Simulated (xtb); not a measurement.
## C2H8NSi (charge −1): geometry relaxation (part 3 of 3)

C2H8NSi, charge −1; GFN-FF (xtb 6.7.1). The input holds or restrains some coordinates. The geometry comes from this level: GFN2-xTB.

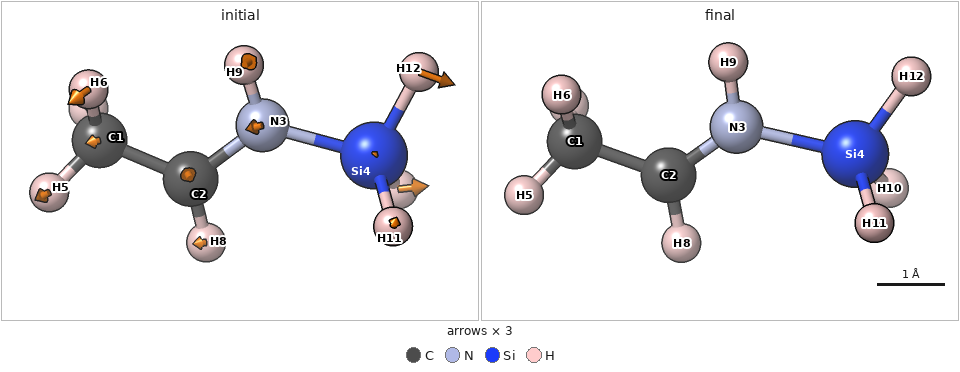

**Figure 1.** Before (left) and after (right) the restrained relaxation, at one scale (ball-and-stick view, seen at a tilt). The orange arrows give the displacements, magnified 3 times. The atom that moves furthest after the best rigid fit is H12 (0.20 Å). Largest moves by element: H 0.20 Å, C 0.11 Å, N 0.10 Å, Si 0.03 Å. Distances before and after: N3–Si4 1.727 → 1.821 Å, C2–N3 1.373 → 1.293 Å, C1–H5 1.089 → 1.101 Å, Si4–H12 1.460 → 1.472 Å. Among the angles that change: Si4–N3–H9 119.5° → 108.6°, N3–Si4–H12 103.0° → 112.8°, C2–C1–H7 112.4° → 103.8°. The energy falls by 0.699 eV in 15 geometry steps. (Atoms are counted from 1 in the order of the input.)

This output came from the following input.

## Input (start.xyz)
```
12
start
C     -0.48082000     1.92077000     0.45448000
C     -0.59790000     0.45292000     0.28206000
N      0.49394000    -0.29641000    -0.08117000
Si     0.51969000    -1.97390000    -0.49154000
H     -1.29712000     2.29651000     1.06923000
H      0.46467000     2.17752000     0.93514000
H     -0.51752000     2.45885000    -0.50375000
H     -1.55659000    -0.00193000     0.11990000
H      1.36447000     0.19883000     0.04073000
H     -0.38911000    -2.19313000    -1.62290000
H      0.07358000    -2.83098000     0.61749000
H      1.92271000    -2.20904000    -0.81968000
```

## File detailed.inp
```
$opt
   exact rf
   microcycle=10
$constrain
   force constant=0.5
   angle: 2, 1, 7, 102.4
$end
```

Run as:
```bash
xtb start.xyz --norestart --chrg -1 --cycles 500 --input detailed.inp --gfnff --opt normal > run.log
```

## Summary

- outcome: converged under the restraints of the input
- total energy: −2.751442 hartree
- dispersion energy: −0.005656 hartree
- hardware: 1 thread of Intel Xeon @ 2.90GHz (Ice Lake), 192 GiB of memory available, shared host
- peak memory: 0.072 GiB

## Notes

Settings noted for this run: method = gfn-ff; task = optimise; x = {"opt_cycles": 500, "exact_rf": 1, "opt_microcycles": 10}; partner = anion; opt_level = normal; con = ["angle", [1, 0, 6], 102.4, 132.4, 9].

Timing: the xtb run behind this (12 atoms in its input) needed 0.03 s of wall time on one thread of Intel Xeon Platinum 8375C (Ice Lake). The machine was shared with other jobs, which can slow a run.
